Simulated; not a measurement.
# Cs2RbN: a closer look at a trial structure

This session takes a relaxed cell of Cs2RbN and sets out to see whether it has a gap, which orbitals make up the states near it and how charge is shared.

Method: DFT PBE, scalar-relativistic, plane waves, PAW.

1 further run of the same task is left out (set aside as unsound or not needed).

### 1 The starting structure

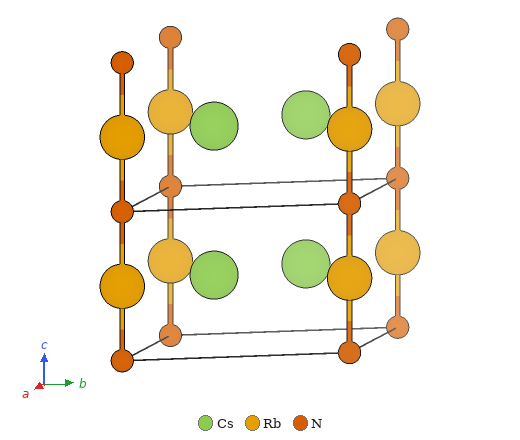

Start, viewed slightly off an axis; caesium green, rubidium amber, nitrogen orange. 1×1×2 cells are drawn. Atoms on the faces are drawn again on the opposite ones.

Structure file:

```cif
data_structure
_symmetry_space_group_name_H-M 'P 1'
_symmetry_Int_Tables_number 1
_cell_length_a 8.3549
_cell_length_b 8.3549
_cell_length_c 5.2273
_cell_angle_alpha 90.000
_cell_angle_beta 90.000
_cell_angle_gamma 120.000
_cell_volume 316.00
loop_
_atom_site_label
_atom_site_type_symbol
_atom_site_fract_x
_atom_site_fract_y
_atom_site_fract_z
_atom_site_occupancy
Cs1 Cs 0.33333 0.66667 0.50000 1
Cs2 Cs 0.66667 0.33333 0.50000 1
Rb1 Rb 0.00000 0.00000 0.50000 1
N1 N 0.00000 0.00000 0.00000 1
```

The cell was relaxed beforehand at this level, from a generated guess; it is a trial structure. At a tolerance of 0.05 Å it has space group P6/mmm (No. 191); it has 79.00 Å³/atom, an uncorrected energy of +0.98 eV/atom over the elements.

### 2 Electronic structure at the relaxed geometry

The input, input.yaml:

```yaml
crystal:
  lattice:
    - [8.3548905508, 0.0, 0.0]
    - [-4.1774452754, 7.2355474629, 0.0]
    - [0.0, 0.0, 5.2272667375]
  atoms:
    - { symbol: Cs, position: [0.3333333333, 0.6666666667, 0.5] }
    - { symbol: Cs, position: [0.6666666667, 0.3333333333, 0.5] }
    - { symbol: Rb, position: [0.0, 0.0, 0.5] }
    - { symbol: "N", position: [0.0, 0.0, 0.0], spin: 1.69 }
basis:
  ecutwfc: 420
kpoints:
  mp_grid: { grid: [6, 6, 10] }
  band_path:
    path:
      - [[0.0, 0.0, 0.0], [0.5, 0.0, 0.0], [0.33333333, 0.33333333, 0.0], [0.0, 0.0, 0.0], [0.0, 0.0, 0.5], [0.5, 0.0, 0.5], [0.33333333, 0.33333333, 0.5], [0.0, 0.0, 0.5]]
      - [[0.5, 0.0, 0.5], [0.5, 0.0, 0.0]]
      - [[0.33333333, 0.33333333, 0.5], [0.33333333, 0.33333333, 0.0]]
    npoints: 14
hamiltonian:
  xc: pbe
scf:
  occupations: { method: gaussian, width: 0.1 }
  n_extra_bands: 10
output:
  forces: true
  stress: true
  eigenvalues: true
  populations: true
  dos: { projected: true, de: 0.02, nscf_kmesh: { grid: [8, 8, 12] } }
  bader: true
magnetization:
  spin_polarized: true
checkpoint:
  read: start.run
  write: ck
  compress: false
  write_wavefunctions: false
  write_every: 100000
```

The run is started by

```sh
$ dft run input.yaml --threads 1 --pin off --max-ram 2048MiB --backend cpu --events-out ev --progress --plain --runs-dir out
```

Log, cut to the lines that bear on the results:

```text
Warning: RAYON_NUM_THREADS=1 ignored (pool sized by the plan → 1); use --threads N
scf.n_extra_bands = 10 over 16 filled bands (N_el = 32.0): the run solves 26 bands
[...]
Pseudopotentials: kind: paw
Pseudopotential: Cs, paw, valence charge 9, recommended cutoff 420 eV (normal), Cs.paw
Pseudopotential: Rb, paw, valence charge 9, recommended cutoff 420 eV (normal), Rb.paw
Pseudopotential: N, paw, valence charge 5, recommended cutoff 420 eV (normal), N.paw
Functional definition: PBE
[...]
Crystal: 4 atoms, lattice volume = 316.000 Å³
Basis set: ecut = 420 eV, 6173 PW (Γ), exchange–correlation on 120×120×72 points (8 copies of the dense FFT grid, shifted against one another)
Bands: 26, of which v1, the nominal top of the filled ones, is band 16 counted from 1 (15 counted from 0)
Symmetry: 24 space group operations
Space group: P6/mmm (ITA 191), of the structure as read, at distance tolerance 6.8e-5 Å
Magnetic group: BNS 191.233 (UNI 1463), of the structure as read, at distance tolerance 6.8e-5 Å
k-points: 42 of 360
[...]
Stability of the state it starts from, as read at its close in the collinear treatment: not read negative (Ritz values of 1 − χ₀K, real part plus size of imaginary part, from 0.83 to 0.97, by its mixing steps under the symmetry group of the SCF that read it); its run was given moments
Starting moments: Σ|m| = 1.69 μB on 1 of 4 sites; this step starts from the density that it was given
[...]
Magnetization: 1.4229 μB (16.7115 up, 15.2885 down)
Absolute magnetization: 2.1078 μB (∫|ρ↑−ρ↓|, with the PAW one-centre terms)
Spin contamination: 0.3235 ħ² per cell (⟨S²⟩ above its minimum at these occupations)
Per-site moments (μB) at R_I (Å): [(-0.03112068458021131, 1.989775552288062), (-0.031120684580211284, 1.989775552288062), (0.0393215213292024, 1.078123764609375), (1.5345419152956565, 1.078123764609375)]
Free energy (F): -14988.993116 eV
[...]
E sigma→0 (E₀):  -14988.981103 eV
Entropy (-TS):   -0.024027 eV (-6.007 meV/atom)
Fermi energy:    2.170620 eV
[...]
--- Forces (eV/Å), atoms counted from 1 ---
  atom   1  Cs     0.00000000     0.00000000     0.00000000
  atom   2  Cs     0.00000000     0.00000000     0.00000000
  atom   3  Rb    -0.00000000     0.00000000     0.00000000
  atom   4  N      0.00000000    -0.00000000     0.00000000
[...]
--- Stress (GPa, compression-positive) ---
        0.009277       0.000000       0.000000
       -0.000000       0.009277       0.000000
        0.000000       0.000000      -0.003927
  P = ⅓ Tr σ = 0.0049 GPa (0.049 kbar)
--- Band table (eV; the first three rows and the last of 84) ---
[... band rows left out ...]
[...]
--- Löwdin populations: 4 sites ---
  site symbol       q [e]    m [muB]
     0     Cs      8.7230    -0.1001
     1     Cs      8.7230    -0.1001
     2     Rb      8.2831    -0.0078
     3      N      5.9038     1.7904
  spilling = 0.011471 (of n_electrons = 32.000000)
--- Bader charges: 4 sites ---
  site symbol  charge [e]  shift [e]    m [muB]
     0     Cs      0.2539     0.0000    -0.1169
     1     Cs      0.2539     0.0000    -0.1169
     2     Rb      0.6607     0.0000     0.0292
     3      N     -1.1685     0.0000     1.6275
  estimated error of the sums over rays = 1.8e-4 e
```

Wall time 2.7 min (1 thread of Arm Neoverse V1, shared host); peak memory 1.2 GiB.

start.run is the saved state of the run that this one goes on from.

By site:

```
atom  moment in the atom's sphere (μB)  Löwdin electrons  Bader charge (e)  Bader volume (Å³)
 Cs1                             -0.03              8.72             +0.25              103.2
 Cs2                             -0.03              8.72             +0.25              103.2
 Rb3                              0.04              8.28             +0.66               44.3
  N4                              1.53              5.90             -1.17               65.3
```

The Löwdin counts miss 0.37 of the 32 electrons, which the atomic orbitals do not span, so they are no charges.

From bands.tsv, the levels nearest the Fermi level at the path's corners, in eV from the Fermi level:

```
point  band 16 up  band 14 dn  band 15 dn  band 17 up  band 16 dn  band 17 dn  band 18 dn  band 18 up
    Γ       -1.20       -1.31        0.05       -1.14        0.05        1.19        1.25        1.24
    M       -1.14       -0.87       -0.20       -0.31        0.06        0.66        0.68       -0.08
    K       -1.14       -0.61       -0.61       -0.14        0.49        0.53        0.53       -0.14
    Γ       -1.20       -1.31        0.05       -1.14        0.05        1.19        1.25        1.24
    A       -1.66       -0.53       -0.11       -0.18       -0.11        0.22        0.74        0.99
    L       -1.67       -0.25       -0.23        0.63       -0.23        0.62        0.74        0.94
    H       -1.68       -0.25       -0.25        0.87       -0.22        0.71        0.86        0.87
    A       -1.66       -0.53       -0.11       -0.18       -0.11        0.22        0.74        0.99
    L       -1.67       -0.25       -0.23        0.63       -0.23        0.62        0.74        0.94
    M       -1.14       -0.87       -0.20       -0.31        0.06        0.66        0.68       -0.08
    H       -1.68       -0.25       -0.25        0.87       -0.22        0.71        0.86        0.87
    K       -1.14       -0.61       -0.61       -0.14        0.49        0.53        0.53       -0.14
```

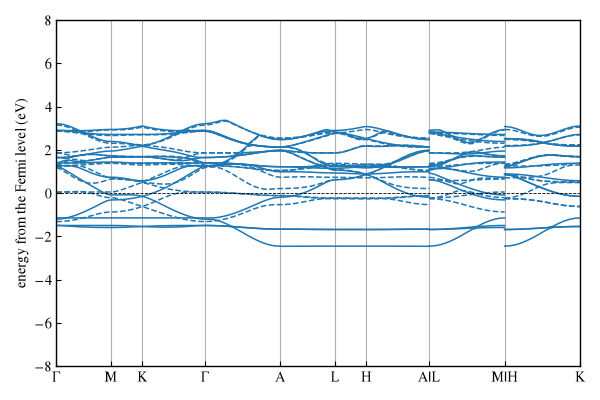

Bands along the path. Spin down is dashed. Deeper bands lie below the window drawn.

States per cell in windows of 1 eV, from dos.tsv and pdos.tsv (zero at the Fermi level):

```
from  to  total  Cs 6s  Rb 5s  N 2p
  -8  -7   0.00   0.00   0.00  0.00
  -7  -6   0.00   0.00   0.00  0.00
  -6  -5   0.00   0.00   0.00  0.00
  -5  -4   0.00   0.00   0.00  0.00
  -4  -3   0.00   0.00   0.00  0.00
  -3  -2   0.40   0.00   0.01  0.37
  -2  -1   2.74   0.20   0.02  2.40
  -1   0   2.86   1.23   0.18  1.12
   0   1   4.15   1.48   0.53  1.10
   1   2   8.55   0.46   0.56  0.61
```

The solved bands begin to run out at 2.5 eV, so nothing above is shown.

A further 26 or so states lie below the table's range.

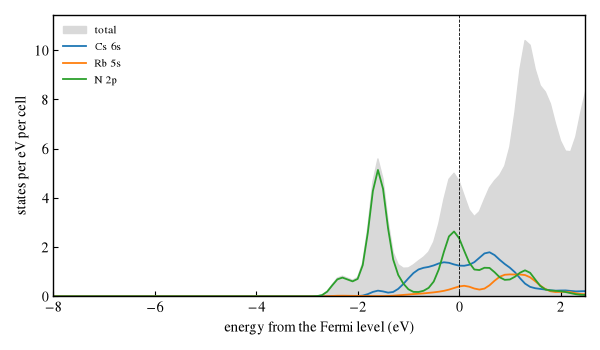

Total and projected density of states, smoothed over about 0.40 eV.

### 3 A run with other settings

The input, input.yaml:

```yaml
crystal:
  lattice:
    - [8.3548905508, 0.0, 0.0]
    - [-4.1774452754, 7.2355474629, 0.0]
    - [0.0, 0.0, 5.2272667375]
  atoms:
    - { symbol: Cs, position: [0.3333333333, 0.6666666667, 0.5] }
    - { symbol: Cs, position: [0.6666666667, 0.3333333333, 0.5] }
    - { symbol: Rb, position: [0.0, 0.0, 0.5] }
    - { symbol: "N", position: [0.0, 0.0, 0.0], spin: 1.69 }
basis:
  ecutwfc: 420
kpoints:
  mp_grid: { grid: [6, 6, 10] }
hamiltonian:
  xc: pbe
scf:
  occupations: { method: gaussian, width: 0.1 }
  max_iter: 50
output:
  forces: true
  eigenvalues: true
  stress: true
magnetization:
  spin_polarized: true
  initial_magnetization: 7
```

The run is started by

```sh
$ dft run input.yaml --threads 1 --pin off --max-ram 2048MiB --backend cpu --events-out ev --progress --plain --runs-dir out
```

Log, cut to the lines that bear on the results:

```text
Warning: RAYON_NUM_THREADS=1 ignored (pool sized by the plan → 1); use --threads N
[...]
[... 5 set-up lines as earlier in the session ...]
[...]
Crystal: 4 atoms, lattice volume = 316.000 Å³
Basis set: ecut = 420 eV, 6173 PW (Γ), exchange–correlation on 120×120×72 points (8 copies of the dense FFT grid, shifted against one another)
Bands: 24, of which v1, the nominal top of the filled ones, is band 16 counted from 1 (15 counted from 0)
[... 2 set-up lines as earlier in the session ...]
[...]
Absolute magnetization: 2.1077 μB (∫|ρ↑−ρ↓|, with the PAW one-centre terms)
Spin contamination: 0.3234 ħ² per cell (⟨S²⟩ above its minimum at these occupations)
Per-site moments (μB) at R_I (Å): [(-0.0311168834179778, 1.989775552288062), (-0.031116883417977803, 1.989775552288062), (0.03932324140897847, 1.078123764609375), (1.5344851641537116, 1.078123764609375)]
Free energy (F): -14988.993116 eV
[...]
E sigma→0 (E₀):  -14988.981102 eV
Entropy (-TS):   -0.024028 eV (-6.007 meV/atom)
Fermi energy:    2.170664 eV
[...]
--- Forces (eV/Å), atoms counted from 1 ---
  atom   1  Cs     0.00000000     0.00000000     0.00000000
  atom   2  Cs     0.00000000     0.00000000     0.00000000
  atom   3  Rb     0.00000000     0.00000000     0.00000000
  atom   4  N      0.00000000     0.00000000     0.00000000
[...]
--- Stress (GPa, compression-positive) ---
        0.009235       0.000000       0.000000
        0.000000       0.009235       0.000000
        0.000000       0.000000      -0.003950
  P = ⅓ Tr σ = 0.0048 GPa (0.048 kbar)
--- Band table (eV; the first three rows and the last of 84) ---
[... band rows left out ...]
[...]
```

Run time: 69 s. Hardware: 1 thread of Arm Neoverse V1, shared host; peak memory 0.83 GiB.

### 4 Can this result be trusted?

This run ends as converged. That alone doesn't make the input a sound one.

The suspect setting: magnetization.initial_magnetization is 7. What could go wrong: unphysical spin. No harm here: the energy lies within 1 meV an atom of the sound run's.

The way back: delete magnetization.initial_magnetization (the default then holds).

```
    run     ending  energy change  pressure (GPa)  gap (eV)  abs. moment (μB)  force (eV/Å)  cycles     time
 step 2  converged              0             0.0      0.00              2.11          0.00       -  2.7 min
altered  converged   0.0 meV/atom             0.0      0.00              2.11          0.00      16     69 s
```

The changed input (spin start) leaves the energy the same to the digits printed.

### 5 Outcome

```
                 quantity                          value
                      gap                   none (metal)
states at the Fermi level           4.25 per eV per cell
            Bader charges  Cs +0.25, Rb +0.66, N -1.17 e
```

In words: There is no gap at this level. Of the projected weight within 0.25 eV of the Fermi level, the largest part is N 2p (59 %) and Cs 6s (31 %). The projections leave out shells that the potentials don't hold, such as empty d states. Bader charges reach 1.2 e, so charge transfer in this metal is strong. Other magnetic orders were not searched.
